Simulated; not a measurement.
This input was run:

```
crystal:
  lattice:
    - [4.8004267399, 0.0, 0.0]
    - [-2.40021337, 4.1572915058, 0.0]
    - [0.0, 0.0, 2.6999093825]
  atoms:
    - { symbol: Hf, position: [0.3333333333, 0.6666666667, 0.5] }
    - { symbol: Mo, position: [0.0, 0.0, 0.5] }
    - { symbol: C, position: [0.6666666667, 0.3333333333, 0.5] }
    - { symbol: C, position: [0.6666666667, 0.3333333333, 0.0] }
basis:
  ecutwfc: 420
kpoints:
  mp_grid: { grid: [12, 12, 18] }
  band_path:
    path:
      - [[0.0, 0.0, 0.0], [0.5, 0.0, 0.0], [0.33333333, 0.33333333, 0.0], [0.0, 0.0, 0.0], [0.0, 0.0, 0.5], [0.5, 0.0, 0.5], [0.33333333, 0.33333333, 0.5], [0.0, 0.0, 0.5]]
      - [[0.5, 0.0, 0.5], [0.5, 0.0, 0.0]]
      - [[0.33333333, 0.33333333, 0.5], [0.33333333, 0.33333333, 0.0]]
    npoints: 14
hamiltonian:
  xc: pbe
scf:
  occupations: { method: gaussian, width: 0.1 }
  n_extra_bands: 10
output:
  forces: true
  stress: true
  eigenvalues: true
  populations: true
  dos: { projected: true, de: 0.02, nscf_kmesh: { grid: [15, 15, 22] } }
  bader: true
  write_density: true
  write_potential: true
  elf: true
  volumetric_format: npy
```

Launched with:
```bash
dft run input.yaml --threads 1 --pin off --max-ram 2560MiB --backend cpu --events-out ev --progress --plain --runs-dir out
```

What will the band structure and density of states look like? The path is Γ–M–K–Γ–A–L–H–A|L–M|H–K.

A metal: bands cross the Fermi level along this path. At Γ the nearest levels lie 0.57 eV below and 1.99 eV above the Fermi level. The density of states at the Fermi level is about 3.3 per eV and cell (mean within 0.25 eV), or 0.81 per atom. By projected weight, the states within 0.3 eV of the Fermi level are Mo 4d (50 %), Hf 5d (25 %) and C 2p (15 %).

The structure is an invented one, so it need not be a known or stable phase. Spin-orbit coupling is left out, which matters for Hf.

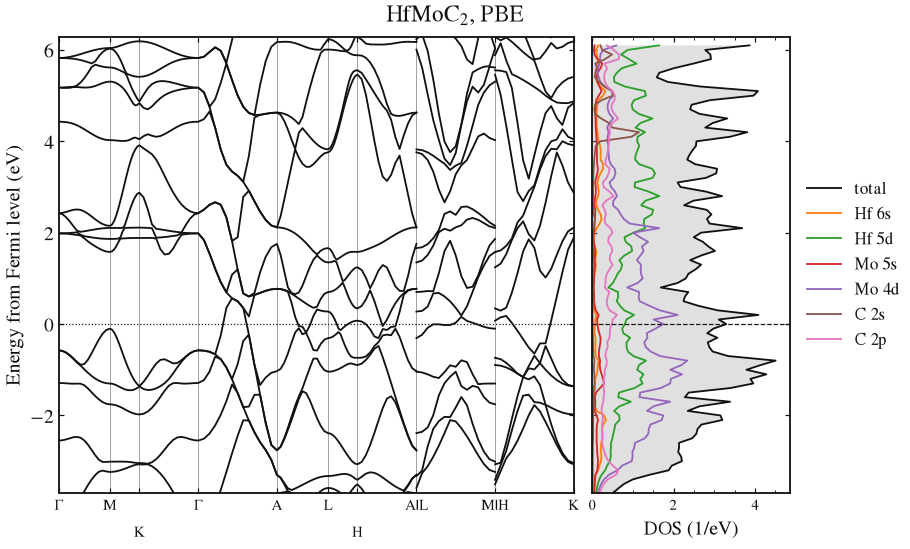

Band structure and density of states. Energies are counted from the Fermi level. The partial curves are projected on Löwdin-orthogonalised atomic shells.

Cost: the PBE single point behind this (4 atoms in its input) took 2.1 min on one thread of AMD EPYC 7R43 (Zen 3), with a peak memory of 0.7 GiB. The host was shared, so the time is rough. The program was a development build.
